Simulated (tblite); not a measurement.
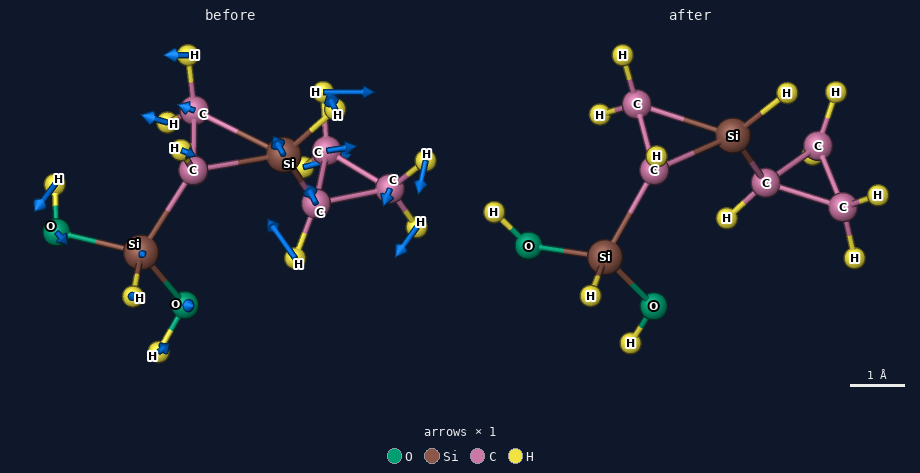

The structure of C$_{5}$H$_{12}$O$_{2}$Si$_{2}$ before (left) and after (right) a relaxation, at one scale. The blue arrows give the displacements, at their true length.

Style: ball-and-stick. Shown at a tilt.

Method: GFN2-xTB geometry optimisation, gas phase (tblite 0.8.0). 

### Describe what moved and what it gained.

The atom that moves furthest after the best rigid fit is an H atom (1.09 Å). Largest moves by element: H 1.09 Å, C 0.60 Å, Si 0.54 Å, O 0.35 Å. Near-neighbour distances that change, for instance: O–Si 1.734 → 1.624 Å, O–Si 1.719 → 1.638 Å, C–Si 1.837 → 1.889 Å, H–O 0.997 → 0.954 Å. Bond angles that change, for instance: Si–O–H 107.6° → 118.5°, C–Si–C 110.3° → 120.3°, Si–C–C 110.5° → 120.0°. Among other motions, torsion angles change about O–Si by about 75°, C–Si by about 45°, O–Si by about 30°. The energy falls by 85.3 kJ/mol in 164 geometry steps. Cost: 2.7 s on 1 thread of Arm Neoverse N1 (shared host).
